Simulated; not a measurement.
# Band gap in an electric field: 2H-MoSe₂ under 2H-WSe2, AC

Runs of 2H-MoSe₂ under 2H-WSe2, AC, by r²SCAN; each point is a run of its own. Spin–orbit coupling is left out.

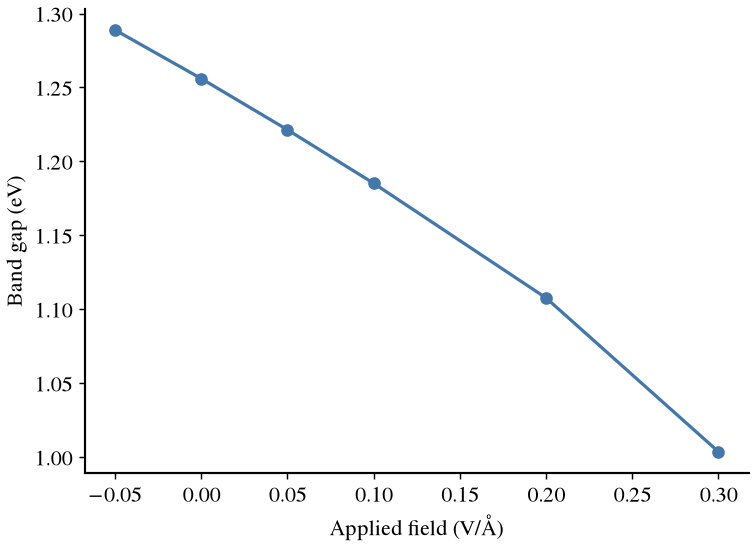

Without a field the gap is 1.26 eV; at 0.3 V/Å it is 1.00 eV.

| Applied field (V/Å) | Band gap (eV) |
| --- | --- |
| −0.05 | 1.29 |
| 0 | 1.26 |
| 0.05 | 1.22 |
| 0.1 | 1.19 |
| 0.2 | 1.11 |
| 0.3 | 1.00 |

Unless a measurement is named, the values are calculated.

Measured cost of this study's runs, whether or not they are used above (r2SCAN-D4, MoWSe4, 6 atoms, k-mesh 18×18×1, cutoff 500 eV), all on 8 threads of Intel Xeon 6975P-C (Granite Rapids), shared host:

| run | runs | wall time |
| --- | --- | --- |
| SCF, bands and DOS | 2 | 23 to 33 s each |
| SCF and bands | 4 | 18 to 45 s each |
